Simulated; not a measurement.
CH$_{2}$F$_{2}$Si (SMILES [CH2][Si+](F)F) (charge +1, doublet)

The calculation's input:

```
crystal:
  periodic: [false, false, false]
  atoms:
    - {symbol: C, position_ang: [0.228671, 0.787594, 0.484238]}
    - {symbol: F, position_ang: [0.580555, -1.932760, -0.548020]}
    - {symbol: F, position_ang: [-1.790660, -0.842427, -0.877799]}
    - {symbol: Si, position_ang: [-0.337461, -0.689437, -0.328685]}
    - {symbol: H, position_ang: [-0.446124, 1.642756, 0.620645]}
    - {symbol: H, position_ang: [1.258570, 0.858895, 0.857711]}
basis:
  gaussian:
    orbitals: def2-TZVPD
total_charge: 1
magnetization:
  spin_polarized: true
  initial_magnetization: 1
hamiltonian:
  xc: {name: PBE0}
output: {forces: true, orbitals: {seedname: orbitals}}
```

Command:

```sh
dft run input.yaml --threads 1 --pin off --max-ram 2610MiB --events-out events.jsonl --progress --plain --runs-dir runs
```

Geometry: PBE0-D3(BJ)/def2-SVP.

The calculation used isolated molecule in a Gaussian basis; Kohn-Sham density functional theory, functional PBE0.

### Predict the electron density, electron localisation function and spin density between the atoms.

Si–F (1.56 Å): the density is about 1.3 e/Å³ at the midpoint; the ELF peaks at about 0.80 in the valence shell of F, 0.6 Å from its nucleus, and is about 0.55 at the midpoint.
C–Si (1.78 Å): ρ is about 1.1 e/Å³ halfway; the ELF peaks at about 0.95 between the atoms; a covalent bond.
C–H (1.10 Å): ρ is about 2.1 e/Å³ halfway; the ELF climbs to about 1 towards the hydrogen, as it does in any bond to H; an ordinary covalent bond to hydrogen.
The unpaired spin (1 electron) lies mostly on C1 (about 0.7) and Si4 (about 0.2), in electrons by Hirshfeld's partition.

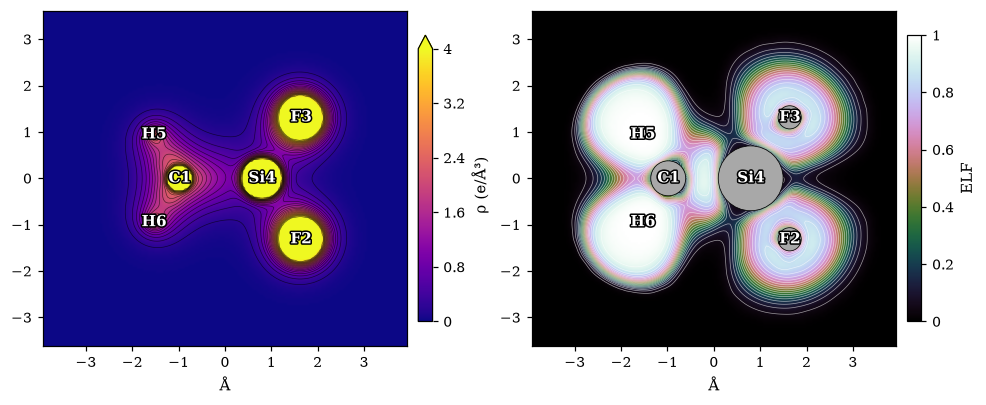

Computed electron density and electron localisation function on the molecular plane, in this order. Grey discs cover the atomic cores in the ELF map. 

Cost: the run behind this (6 atoms in its input) took 19 s of wall time on one thread of AMD EPYC (Zen 3). The host was shared, and the program was a development build.
